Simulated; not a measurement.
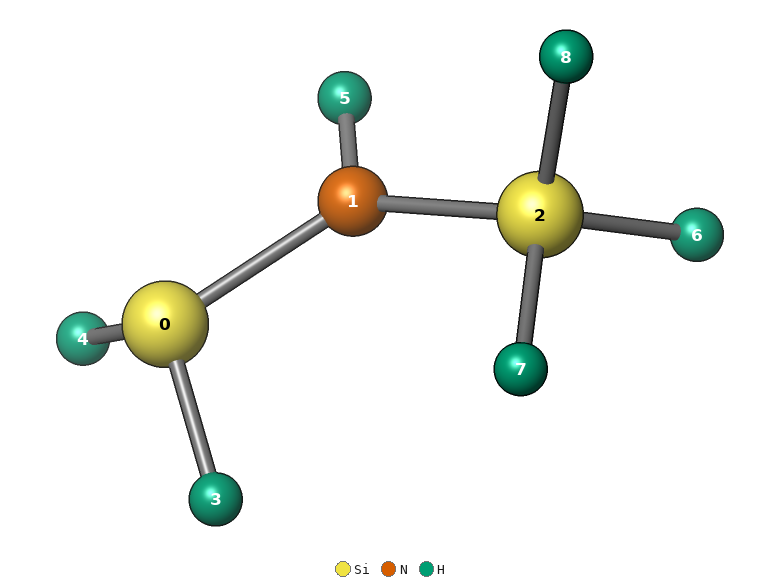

The picture shows the input geometry. Atoms are numbered from 0, in the order of the input.

Input file:

```yaml
crystal:
  periodic: [false, false, false]
  atoms:
    - {symbol: Si, position_ang: [-1.200856, 0.925305, -0.948367]}
    - {symbol: N, position_ang: [0.196886, 0.625803, 0.025193]}
    - {symbol: Si, position_ang: [0.611744, -0.820464, 0.880208]}
    - {symbol: H, position_ang: [-1.616525, -0.372047, -1.554540]}
    - {symbol: H, position_ang: [-0.842900, 1.913407, -2.010927]}
    - {symbol: H, position_ang: [0.764121, 1.439256, 0.222199]}
    - {symbol: H, position_ang: [1.982631, -1.276549, 0.525392]}
    - {symbol: H, position_ang: [-0.378231, -1.853403, 0.488479]}
    - {symbol: H, position_ang: [0.571629, -0.627709, 2.355364]}
basis:
  gaussian: {orbitals: def2-SVP}
magnetization: {spin_polarized: true, initial_magnetization: 1}
hamiltonian: {xc: {name: PBE}, dispersion: d3bj}
md: {timestep: 0.5 fs, n_steps: 50, ensemble: nvt_langevin, temperature: 700, initial_velocities: maxwell_boltzmann, friction: 0.01, seed: 485}
```

It was started with:

```sh
dft run in.yaml --threads 2 --pin off --events-out ev --progress --plain --max-ram 32768MiB --backend cpu
```

What the program printed (its end):

```
mean field -17325.67440431 eV, -636.7067905943 hartree, gradient 1.6e-5 eV, S^2 0.751491; 1 other end points of the search recorded, 0 dependent functions left out
the calculation of the forces begins
reference -17325.67444190 eV, -636.7067919759 hartree; 21, 20 occupied and 59, 60 virtual orbitals, 912 factors
md step    50: t =    25.00 fs  T =   322.6 K  F+E_penalty+E_count = -17325.86479125 eV  E_kin = 0.375340 eV  (29 SCF iters)
Total energy: -17325.86482885 eV, -636.7137885672 hartree
Atom 0 at    -1.159542     0.860033    -0.955802 Å, force    -0.763603    -0.326423    -1.316886 eV/Å
Atom 1 at     0.216837     0.761744     0.085349 Å, force     1.004249    -0.708477     1.081903 eV/Å
Atom 2 at     0.553839    -0.820743     0.886057 Å, force     0.251636    -0.687816    -1.170942 eV/Å
Atom 3 at    -1.177351    -0.522452    -1.678352 Å, force    -0.120047     0.636894     0.318280 eV/Å
Atom 4 at    -1.012310     1.927952    -2.055159 Å, force     0.096701    -0.109067     0.347628 eV/Å
Atom 5 at     0.606102     1.611478     0.531092 Å, force    -0.179063    -0.325659    -0.187056 eV/Å
Atom 6 at     2.041636    -1.275490     0.888232 Å, force    -0.668181     0.518687    -0.023522 eV/Å
Atom 7 at    -0.243321    -1.924900     0.136848 Å, force     0.472474     0.702589     0.105663 eV/Å
Atom 8 at     0.008862    -0.984049     2.235591 Å, force    -0.094167     0.299271     0.844931 eV/Å
Dipole moment:     0.179798     0.183899     0.212201 e Å
```

The calculation finished and met its thresholds.

Cost: the run behind this (9 atoms in its input) took 2.9 min of wall time on 2 threads (processor not recorded). The program was a development build.
